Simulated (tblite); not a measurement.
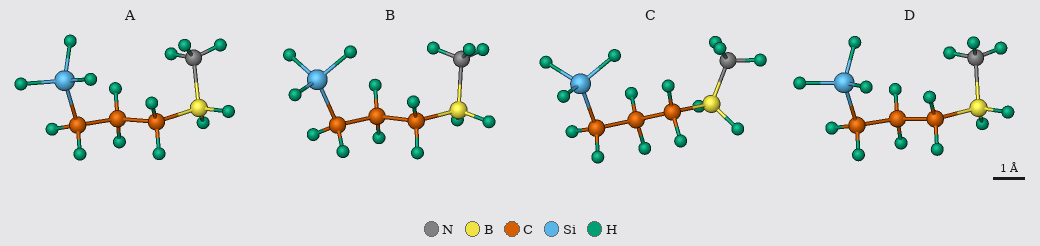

4 geometries from one relaxation of C$_{3}$H$_{14}$BNSi, in shuffled order. The picture is a ball-and-stick view, seen from a free direction.

Method: GFN2-xTB geometry optimisation, gas phase (tblite). 

### Put them in the order of the run, from the start to the converged end.

C, B, A, D. They are steps 0, 79, 156, 208, at +0.891 eV, +0.062 eV, +0.019 eV relative to the last. After 208 geometry steps the energy has fallen by 0.891 eV. The atom that moves furthest after the best rigid fit is an H atom (1.73 Å). By element the largest moves are H 1.73 Å, N 0.50 Å, B 0.32 Å, C 0.25 Å, Si 0.18 Å. Some distances before and after: B–N 1.513 → 1.654 Å, H–N 1.059 → 1.014 Å, C–H 1.135 → 1.094 Å, C–C 1.491 → 1.527 Å. Among the angles between lasting bonds that change: B–C–C 106.3° → 114.7°, H–C–H 112.6° → 105.8°, N–B–C 111.3° → 104.6°. Among other motions, groups turn about C–Si by about 65°, B–C by about 45°, B–N by about 45°. Cost: 2.3 s on 1 thread of Arm Neoverse N1, on a shared host.
